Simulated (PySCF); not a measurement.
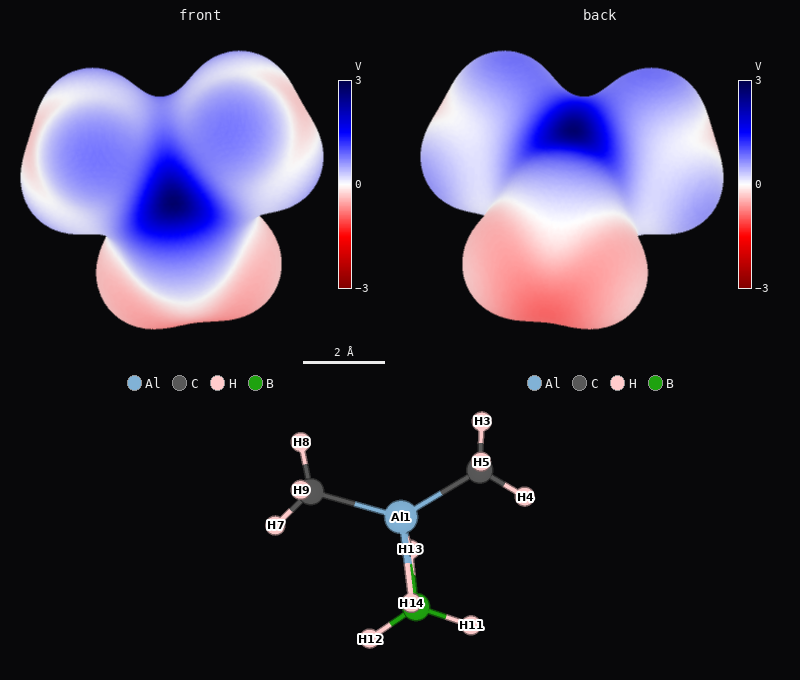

Figure 1: C$_{2}$H$_{10}$AlB. The electrostatic potential painted on the density surface at 0.002 e/bohr³, seen from the front and from behind; red is negative and blue positive. The bare structure is drawn below in the same view.

Geometry: PBE0-D3(BJ)/def2-SVP.

All numbers below come from PBE0/pcSseg-1 Al:pcSseg-2, SCF density, gas phase, non-relativistic in PySCF.

Input

```
{"job": {"kind": "nmr", "xc": "PBE0", "basis": {"default": "pcSseg-1", "Al": "pcSseg-2"}}, "charge": 0, "multiplicity": 1}
Al     0.126685    -0.098093     0.092712
C     -0.360628    -0.656687     1.893231
H     -0.444718    -1.755455     1.952074
H     -1.324291    -0.231668     2.214481
H      0.403072    -0.360668     2.631773
C      1.767399    -0.524562    -0.865840
H      1.772727    -0.123778    -1.891181
H      1.912851    -1.616301    -0.929099
H      2.650118    -0.119857    -0.342396
B     -1.343685     1.120312    -0.969855
H     -2.380944     1.420406    -0.425386
H     -1.122545     1.495856    -2.097890
H     -1.284230    -0.161514    -0.984797
H     -0.391220     1.568192    -0.234607
```

Command:

```sh
OMP_NUM_THREADS=1 python probes_run.py task.json out
```

**Where is the surface potential most negative and most positive?**

The most negative region (about −0.9 V, or −21 kcal/mol for a unit charge) lies over H12, the most positive (about +2.6 V, or +60 kcal/mol for a unit charge) over Al1.

**How polar is the molecule by this calculation?**

Its dipole moment is 2.00 D.

Timing: the PBE0/pcSseg-1 Al:pcSseg-2 NMR shielding run behind this (14 atoms in its input) took 16 s (wall time) on one thread of Arm Neoverse V1, with a peak memory of 0.7 GiB. The host was shared with other jobs, which can slow a run.
